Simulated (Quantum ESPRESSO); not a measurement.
# Run report: SnH$_{3}$CIF$_{2}$, fields calculation

System: SnH$_{3}$CIF$_{2}$ (8 atoms in the cell).
Method: Kohn-Sham DFT of a periodic cell, revPBE with D3, PseudoDojo 0.5 SR PBE stringent, no spin polarisation (Quantum ESPRESSO 7.5).

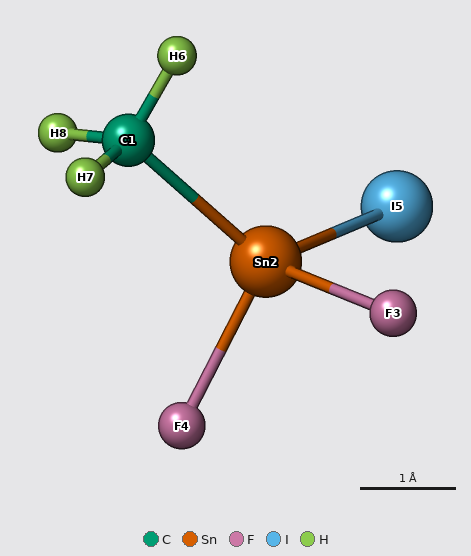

*The structure as given in the input (ball-and-stick view of the molecule without its box, seen at a tilt; atoms are numbered from 1 in the order of the input).*

Bond lengths as drawn: C–H 1.00 to 1.07 Å, C–Sn 2.16 Å, F–Sn 1.96 to 1.99 Å and I–Sn 2.63 Å.

The input
```
&CONTROL
  calculation = 'scf'
  prefix = 'pwscf'
  outdir = './tmp'
  pseudo_dir = './pseudo'
  tprnfor = .true.
  disk_io = 'low'
/
&SYSTEM
  ibrav = 0
  celldm(1) = 8
  nat = 8
  ntyp = 5
  ecutwfc = 102
  nbnd = 45
  input_dft = 'revpbe'
  occupations = 'fixed'
  vdw_corr = 'grimme-d3'
  dftd3_version = 3
  assume_isolated = 'mt'
/
&ELECTRONS
  conv_thr = 1.6d-09
  electron_maxstep = 120
  mixing_beta = 0.5
/
ATOMIC_SPECIES
C     12.0110 C.upf
Sn   118.7100 Sn.upf
F     18.9984 F.upf
I    126.9045 I.upf
H      1.0080 H.upf
CELL_PARAMETERS alat
  3.3070207180951   0.0000000000000   0.0000000000000
  0.0000000000000   3.3070207180951   0.0000000000000
  0.0000000000000   0.0000000000000   3.0708049525169
ATOMIC_POSITIONS crystal
C      0.4204380000    0.4127920000    0.5785730000
Sn     0.5202340000    0.4849840000    0.4789410000
F      0.6496570000    0.4719270000    0.5397020000
F      0.5358700000    0.4038820000    0.3569900000
I      0.5081280000    0.6633710000    0.4164020000
H      0.4194070000    0.4507740000    0.6499820000
H      0.4350080000    0.3439370000    0.5933660000
H      0.3578200000    0.4129580000    0.5330550000
K_POINTS gamma
```

File pp_density.in
```
&INPUTPP
  prefix = 'pwscf'
  outdir = './tmp'
  filplot = 'density.dat'
  plot_num = 0
/
&PLOT
  nfile = 1
  filepp(1) = 'density.dat'
  iflag = 3
  output_format = 6
  fileout = 'density.cube'
/
```

File pp_potential.in
```
&INPUTPP
  prefix = 'pwscf'
  outdir = './tmp'
  filplot = 'potential.dat'
  plot_num = 11
/
&PLOT
  nfile = 1
  filepp(1) = 'potential.dat'
  iflag = 3
  output_format = 6
  fileout = 'potential.cube'
/
```

File pp_elf.in
```
&INPUTPP
  prefix = 'pwscf'
  outdir = './tmp'
  filplot = 'elf.dat'
  plot_num = 8
/
&PLOT
  nfile = 1
  filepp(1) = 'elf.dat'
  iflag = 3
  output_format = 6
  fileout = 'elf.cube'
/
```

File pp_potential_ks.in
```
&INPUTPP
  prefix = 'pwscf'
  outdir = './tmp'
  filplot = 'potential_ks.dat'
  plot_num = 1
/
&PLOT
  nfile = 1
  filepp(1) = 'potential_ks.dat'
  iflag = 3
  output_format = 6
  fileout = 'potential_ks.cube'
/
```

Machine: 1 thread of AMD EPYC (Zen 3), 189 GiB of memory available, shared host.

Launched with:
```bash
OMP_NUM_THREADS=1 pw.x -in pw.in > pw.out
OMP_NUM_THREADS=1 pp.x -in pp_density.in > pp_density.out
OMP_NUM_THREADS=1 pp.x -in pp_potential.in > pp_potential.out
OMP_NUM_THREADS=1 pp.x -in pp_elf.in > pp_elf.out
OMP_NUM_THREADS=1 pp.x -in pp_potential_ks.in > pp_potential_ks.out
```

Log
```
This program is part of the open-source Quantum ESPRESSO suite
     for quantum simulation of materials; please cite
         "P. Giannozzi et al., J. Phys.:Condens. Matter 21 395502 (2009);
         "P. Giannozzi et al., J. Phys.:Condens. Matter 29 465901 (2017);
         "P. Giannozzi et al., J. Chem. Phys. 152 154105 (2020);
          URL
     in publications or presentations arising from this work. More details at

     IMPORTANT: XC functional enforced from input :
     Exchange-correlation= REVPBE
                           (   1   4   4   4   0   0   0)
     Any further DFT definition will be discarded
     Please, verify this is what you really want

     gamma-point specific algorithms are used

     G-vector sticks info
     --------------------
     sticks:   dense  smooth     PW     G-vecs:    dense   smooth      PW
     Sum       22725   22725   5689              2392745  2392745  298911

     Using Slab Decomposition

     bravais-lattice index     =            0
     lattice parameter (alat)  =       8.0000  a.u.
     unit-cell volume          =   17194.7563 (a.u.)^3
     number of atoms/cell      =            8
     number of atomic types    =            5
     number of electrons       =        68.00
     number of Kohn-Sham states=           45
     kinetic-energy cutoff     =     102.0000  Ry
     charge density cutoff     =     408.0000  Ry
     scf convergence threshold =      1.6E-09
     mixing beta               =       0.5000
     number of iterations used =            8  plain     mixing
     Exchange-correlation= REVPBE
                           (   1   4   4   4   0   0   0)
     Assuming isolated system, Martyna-Tuckerman method

     celldm(1)=   8.000000  celldm(2)=   0.000000  celldm(3)=   0.000000
     celldm(4)=   0.000000  celldm(5)=   0.000000  celldm(6)=   0.000000

     crystal axes: (cart. coord. in units of alat)
               a(1) = (   3.307021   0.000000   0.000000 )
               a(2) = (   0.000000   3.307021   0.000000 )
               a(3) = (   0.000000   0.000000   3.070805 )

     reciprocal axes: (cart. coord. in units 2 pi/alat)
               b(1) = (  0.302387  0.000000  0.000000 )
               b(2) = (  0.000000  0.302387  0.000000 )
               b(3) = (  0.000000  0.000000  0.325648 )

     PseudoPot. # 1 for C  read from file:
     C.upf
     Pseudo is Norm-conserving + core correction, Zval =  4.0
     Generated using ONCVPSP code by D. R. Hamann
     Using radial grid of 1248 points,  4 beta functions with:
                l(1) =   0
                l(2) =   0
                l(3) =   1
                l(4) =   1

     PseudoPot. # 2 for Sn read from file:
     Sn.upf
     Pseudo is Norm-conserving + core correction, Zval = 22.0
     Generated using ONCVPSP code by D. R. Hamann
     Using radial grid of 1628 points,  6 beta functions with:
                l(1) =   0
                l(2) =   0
                l(3) =   1
                l(4) =   1
                l(5) =   2
                l(6) =   2

     PseudoPot. # 3 for F  read from file:
     F.upf
     Pseudo is Norm-conserving + core correction, Zval =  7.0
     Generated using ONCVPSP code by D. R. Hamann
     Using radial grid of  832 points,  5 beta functions with:
                l(1) =   0
                l(2) =   0
                l(3) =   1
                l(4) =   1
                l(5) =   2

     PseudoPot. # 4 for I  read from file:
     I.upf
     Pseudo is Norm-conserving + core correction, Zval = 25.0
     Generated using ONCVPSP code by D. R. Hamann
     Using radial grid of 1188 points,  8 beta functions with:
                l(1) =   0
                l(2) =   0
                l(3) =   1
                l(4) =   1
                l(5) =   2
                l(6) =   2
                l(7) =   3
                l(8) =   3

     PseudoPot. # 5 for H  read from file:
     H.upf
     Pseudo is Norm-conserving, Zval =  1.0
     Generated using ONCVPSP code by D. R. Hamann
     Using radial grid of 1166 points,  3 beta functions with:
                l(1) =   0
                l(2) =   0
                l(3) =   1

     atomic species   valence    mass     pseudopotential
     C                 4.00    12.01100     C ( 1.00)
     Sn               22.00   118.71000     Sn( 1.00)
     F                 7.00    18.99840     F ( 1.00)
     I                25.00   126.90450     I ( 1.00)
     H                 1.00     1.00800     H ( 1.00)

     No symmetry found

   Cartesian axes

     site n.     atom                  positions (alat units)
         1        C      tau(   1) = (   1.3903972   1.3651117   1.7766848  )
         2        Sn     tau(   2) = (   1.7204246   1.6038521   1.4707344  )
         3        F      tau(   3) = (   2.1484292   1.5606724   1.6573196  )
         4        F      tau(   4) = (   1.7721332   1.3356461   1.0962467  )
         5        I      tau(   5) = (   1.6803898   2.1937816   1.2786893  )
         6        H      tau(   6) = (   1.3869876   1.4907190   1.9959679  )
         7        H      tau(   7) = (   1.4385805   1.1374068   1.8221113  )
         8        H      tau(   8) = (   1.1833182   1.3656607   1.6369079  )

     --------------------------------------------
     DFT-D3 Dispersion Correction (3-body terms):
     --------------------------------------------
       Reference C6 values for interpolation:

         atom   Coordination number   C6
         H          0.912             6.05
         H          0.000            15.18
         C          0.000            98.23
         C          0.987            86.49
         C          1.998            58.72
         C          2.999            51.56
         C          3.984            36.41
         F          0.000            19.38
         F          0.998            14.27
         Sn         0.000          1255.14
         Sn         0.951          1084.09
         Sn         1.950          1010.83
         Sn         2.926           818.29
         Sn         3.912           672.20
         I          0.000           703.93
         I          0.997           717.00

       Values used:

         atom   Coordination number  R0_AB[au]  C6      C8
         C          3.975            2.750     36.70   1061.47
         Sn         4.056            3.957    673.09  84480.35
         F          0.999            2.173     14.35    245.56
         F          1.001            2.173     14.35    245.54
         I          1.014            3.532    716.79  65836.63
         H          1.028            2.062      6.16     74.44
         H          1.024            2.062      6.16     74.48
         H          1.047            2.062      6.14     74.28

         Molecular C6 ( Ry / a.u.^6 ) =      5324.26

     number of k points=     1
                       cart. coord. in units 2pi/alat
        k(    1) = (   0.0000000   0.0000000   0.0000000), wk =   2.0000000

     Dense  grid:  1196373 G-vectors     FFT dimensions: ( 180, 180, 160)

     Initial potential from superposition of free atoms

     starting charge      67.9983, renormalised to      68.0000

     negative rho (up, down):  3.362E-04 0.000E+00
     Starting wfcs are   41 randomized atomic wfcs +    4 random wfcs

     Self-consistent Calculation

     iteration #  1     ecut=   102.00 Ry     beta= 0.50
     Davidson diagonalization with overlap
     ethr =  1.00E-02,  avg # of iterations = 12.0

     negative rho (up, down):  1.352E-04 0.000E+00

     total energy              =   -1182.81486723 Ry
     estimated scf accuracy    <       1.35883236 Ry

     iteration #  2     ecut=   102.00 Ry     beta= 0.50
     Davidson diagonalization with overlap
     ethr =  2.00E-03,  avg # of iterations =  6.0

     negative rho (up, down):  6.390E-05 0.000E+00

     total energy              =   -1183.17766273 Ry
     estimated scf accuracy    <       0.18297771 Ry

     iteration #  3     ecut=   102.00 Ry     beta= 0.50
     Davidson diagonalization with overlap
     ethr =  2.69E-04,  avg # of iterations = 15.0

     negative rho (up, down):  7.495E-06 0.000E+00

     total energy              =   -1183.20891933 Ry
     estimated scf accuracy    <       0.02089853 Ry

     iteration #  4     ecut=   102.00 Ry     beta= 0.50
     Davidson diagonalization with overlap
     c_bands:  3 eigenvalues not converged
     ethr =  3.07E-05,  avg # of iterations = 20.0

     negative rho (up, down):  4.030E-07 0.000E+00

     total energy              =   -1183.21438207 Ry
     estimated scf accuracy    <       0.00201920 Ry

     iteration #  5     ecut=   102.00 Ry     beta= 0.50
     Davidson diagonalization with overlap
     c_bands:  2 eigenvalues not converged
     ethr =  2.97E-06,  avg # of iterations = 20.0

     negative rho (up, down):  1.374E-07 0.000E+00

     total energy              =   -1183.21533837 Ry
     estimated scf accuracy    <       0.00024338 Ry

     iteration #  6     ecut=   102.00 Ry     beta= 0.50
     Davidson diagonalization with overlap
     ethr =  3.58E-07,  avg # of iterations = 17.0

     total energy              =   -1183.21544306 Ry
     estimated scf accuracy    <       0.00003010 Ry

     iteration #  7     ecut=   102.00 Ry     beta= 0.50
     Davidson diagonalization with overlap
     ethr =  4.43E-08,  avg # of iterations =  5.0

     total energy              =   -1183.21546422 Ry
     estimated scf accuracy    <       0.00000526 Ry

     iteration #  8     ecut=   102.00 Ry     beta= 0.50
     Davidson diagonalization with overlap
     ethr =  7.73E-09,  avg # of iterations =  4.0

     total energy              =   -1183.21546627 Ry
     estimated scf accuracy    <       0.00000088 Ry

     iteration #  9     ecut=   102.00 Ry     beta= 0.50
     Davidson diagonalization with overlap
     ethr =  1.29E-09,  avg # of iterations =  5.0

     total energy              =   -1183.21546671 Ry
     estimated scf accuracy    <       0.00000013 Ry

     iteration # 10     ecut=   102.00 Ry     beta= 0.50
     Davidson diagonalization with overlap
     ethr =  1.96E-10,  avg # of iterations =  5.0

     total energy              =   -1183.21546680 Ry
     estimated scf accuracy    <       0.00000002 Ry

     iteration # 11     ecut=   102.00 Ry     beta= 0.50
     Davidson diagonalization with overlap
     ethr =  3.45E-11,  avg # of iterations =  5.0

     total energy              =   -1183.21546681 Ry
     estimated scf accuracy    <          4.0E-09 Ry

     iteration # 12     ecut=   102.00 Ry     beta= 0.50
     Davidson diagonalization with overlap
     ethr =  5.86E-12,  avg # of iterations =  4.0

     End of self-consistent calculation

          k = 0.0000 0.0000 0.0000 (149456 PWs)   bands (ev):

  -180.5567-135.1874-127.6896-127.4570-127.4548 -91.0059 -90.9943 -90.9290
   -50.3836 -50.3053 -50.3035 -50.1019 -50.1019 -28.6705 -28.2852 -27.2126
   -27.1445 -27.1426 -26.7265 -26.1333 -18.5610 -17.8906 -12.7015 -11.5601
   -11.1216  -9.8547  -9.4939  -9.3826  -8.6639  -8.6295  -8.4959  -8.0245
    -7.2614  -7.2432  -3.3367  -1.2478  -0.8878  -0.7148  -0.1364   0.3891
     0.5072   0.5745   0.7631   0.8811   0.9709

     highest occupied, lowest unoccupied level (ev):    -7.2432   -3.3367

!    total energy              =   -1183.21546682 Ry
     estimated scf accuracy    <          3.9E-10 Ry

     The total energy is the sum of the following terms:
     one-electron contribution =   -3273.97734254 Ry
     hartree contribution      =    1594.63359637 Ry
     xc contribution           =    -162.27576070 Ry
     ewald contribution        =     658.41248303 Ry
     DFT-D3 Dispersion         =      -0.00844298 Ry

     convergence has been achieved in  12 iterations

     Forces acting on atoms (cartesian axes, Ry/au):

     atom    1 type  1   force =     0.00741298    0.11362221   -0.03159240
     atom    2 type  2   force =     0.04490284   -0.04626158    0.01024434
     atom    3 type  3   force =    -0.02394867    0.00572062   -0.00791204
     atom    4 type  3   force =    -0.00544668    0.00937509    0.00659981
     atom    5 type  4   force =    -0.00479976    0.01614038   -0.00430471
     atom    6 type  5   force =    -0.01830708    0.02389876    0.01946335
     atom    7 type  5   force =     0.05517298   -0.13845665    0.01714629
     atom    8 type  5   force =    -0.05498662    0.01596117   -0.00964463

     Total force =     0.215688     Total SCF correction =     0.000127

=------------------------------------------------------------------------------=
   JOB DONE.
=------------------------------------------------------------------------------=
```

File pp_density.out
```
This program is part of the open-source Quantum ESPRESSO suite
     for quantum simulation of materials; please cite
         "P. Giannozzi et al., J. Phys.:Condens. Matter 21 395502 (2009);
         "P. Giannozzi et al., J. Phys.:Condens. Matter 29 465901 (2017);
         "P. Giannozzi et al., J. Chem. Phys. 152 154105 (2020);
          URL
     in publications or presentations arising from this work. More details at

     ./tmp/pwscf.save/

     IMPORTANT: XC functional enforced from input :
     Exchange-correlation= REVPBE
                           (   1   4   4   4   0   0   0)
     Any further DFT definition will be discarded
     Please, verify this is what you really want

     G-vector sticks info
     --------------------
     sticks:   dense  smooth     PW     G-vecs:    dense   smooth      PW
     Sum       22725   22725   5689              2392745  2392745  298911

     Using Slab Decomposition

     Calling punch_plot, plot_num =   0
     Writing data to file  density.dat
     Reading data from file  density.dat

     Writing data to be plotted to file density.cube
     Plot Type: 3D                     Output format: Gaussian cube

=------------------------------------------------------------------------------=
   JOB DONE.
=------------------------------------------------------------------------------=
```

File pp_potential_ks.out
```
This program is part of the open-source Quantum ESPRESSO suite
     for quantum simulation of materials; please cite
         "P. Giannozzi et al., J. Phys.:Condens. Matter 21 395502 (2009);
         "P. Giannozzi et al., J. Phys.:Condens. Matter 29 465901 (2017);
         "P. Giannozzi et al., J. Chem. Phys. 152 154105 (2020);
          URL
     in publications or presentations arising from this work. More details at

     ./tmp/pwscf.save/

     IMPORTANT: XC functional enforced from input :
     Exchange-correlation= REVPBE
                           (   1   4   4   4   0   0   0)
     Any further DFT definition will be discarded
     Please, verify this is what you really want

     G-vector sticks info
     --------------------
     sticks:   dense  smooth     PW     G-vecs:    dense   smooth      PW
     Sum       22725   22725   5689              2392745  2392745  298911

     Using Slab Decomposition

     Calling punch_plot, plot_num =   1
     Writing data to file  potential_ks.dat
     Reading data from file  potential_ks.dat

     Writing data to be plotted to file potential_ks.cube
     Plot Type: 3D                     Output format: Gaussian cube

=------------------------------------------------------------------------------=
   JOB DONE.
=------------------------------------------------------------------------------=
```

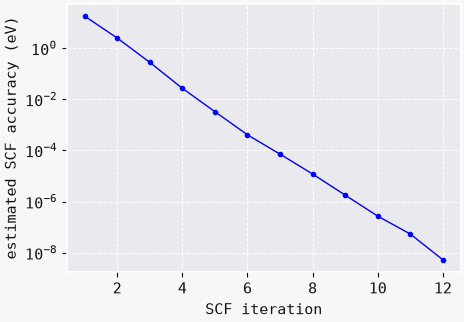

*Convergence of the self-consistent field: estimated SCF accuracy against the iteration.*

The field takes 12 iterations in all.

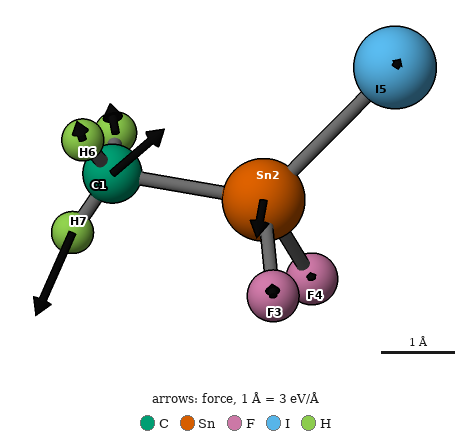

*Forces on the atoms as black arrows (ball-and-stick view of the molecule without its box, seen at a tilt; atoms are numbered from 1 in the order of the input).*

The largest act on H7 (3.86 eV/Å); C1 (3.04 eV/Å); Sn2 (1.68 eV/Å); H8 (1.49 eV/Å). The geometry is not a stationary point of this energy.

Results in brief

| quantity | value |
| --- | --- |
| outcome | converged |
| electrons treated | 68 |
| free energy | −16098.4665 eV |
| gap on the k-point mesh | 3.91 eV |
| dipole moment | 4.27 Debye |
| largest force (length of the vector) | 3.857 eV/Å |
| wall time | 16 min |
| peak memory | 1.9 GiB |

Further notes kept with the run: potentials made for another functional; this file of Cl or I parts from the other sets. Notes on the run: negative rho. Points of doubt noted for this run: potentials made for another functional; this file of cl or i parts from the other sets.
